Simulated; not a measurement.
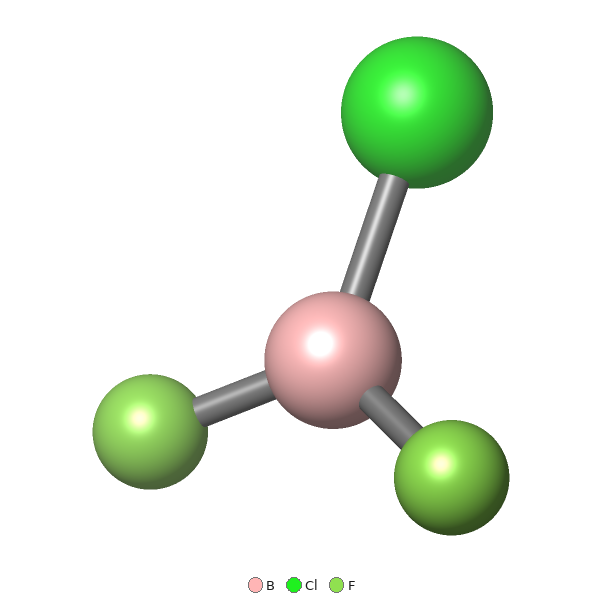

The picture shows a molecular structure as a ball-and-stick model. Every bond is drawn as one stick, whatever its order.

**Give the formula.**

BClF₂, 4 atoms: 1 boron, 1 chlorine and 2 fluorine.

**How many sets of symmetry-equivalent atoms are there?**

3: 1 B, 1 Cl, 2 F.

The parts below concern this one geometry. Atoms keep their numbers from picture to picture. The geometry was computed by an optimisation with PBE0-D4/def2-TZVP.

### Geometry

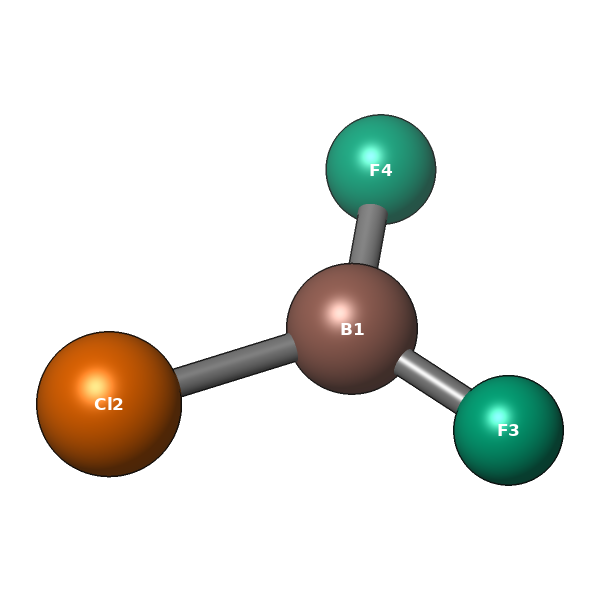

Atoms carry their numbers in the input.

List the bonds and their lengths.

```tsv
bond	length (Å)
B1–Cl2	1.740
B1–F3	1.310
B1–F4	1.310
```

### Vibrations

Harmonic vibrations computed with RKS PBE0-D4/def2-TZVP at a stationary point of the same level.

**List the wavenumbers.**

6 modes: 341, 424, 603, 701, 1261, 1458 cm⁻¹.

### Electronic properties

Properties computed with RKS PBE0-D4/def2-TZVPP.

Predict the main results.

- HOMO energy (Kohn–Sham orbital): −9.91 eV
- LUMO energy (Kohn–Sham orbital): −0.20 eV
- HOMO–LUMO gap: 9.71 eV

### Dipole moment

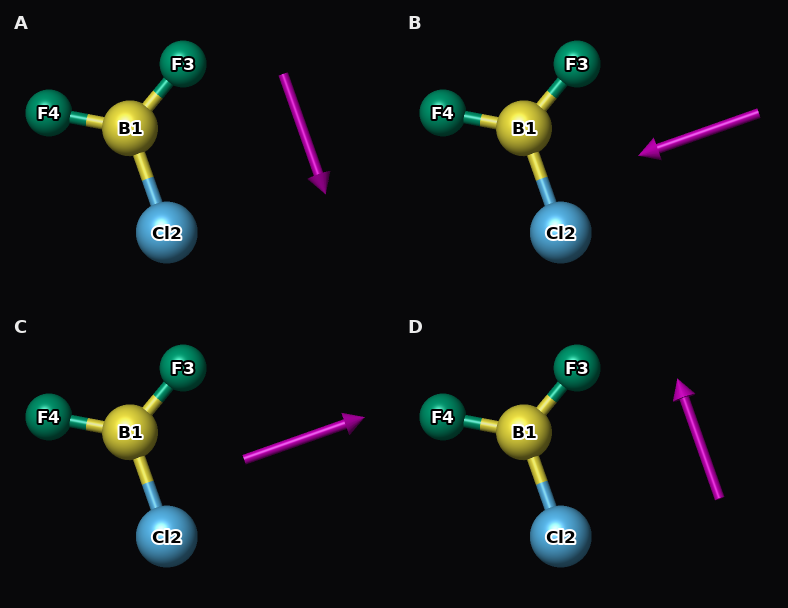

The same molecule four times, each with an arrow. Method: RKS PBE0-D4/def2-TZVP.

**Which arrow points along the dipole moment, from the negative to the positive end?**

A. The dipole moment is 0.28 D; it points from the side of F3, F4 to the side of Cl2 (the outermost atoms at the two ends).

Wall-clock times with 4 atoms in the input: PBE0-D4/def2-TZVPP, 1.7 s; PBE0-D4/def2-TZVP relaxation, 9 s; PBE0-D4/def2-TZVP vibrational analysis, 20 s. They ran on 4 threads of Intel Xeon at 2.5 GHz. Launch command: `dft run in.yaml --threads 4 --pin off --events-out ev --progress --plain --max-ram 9574MiB`. Each time covers all that its run computed. The hosts were shared, and the program was a development build.
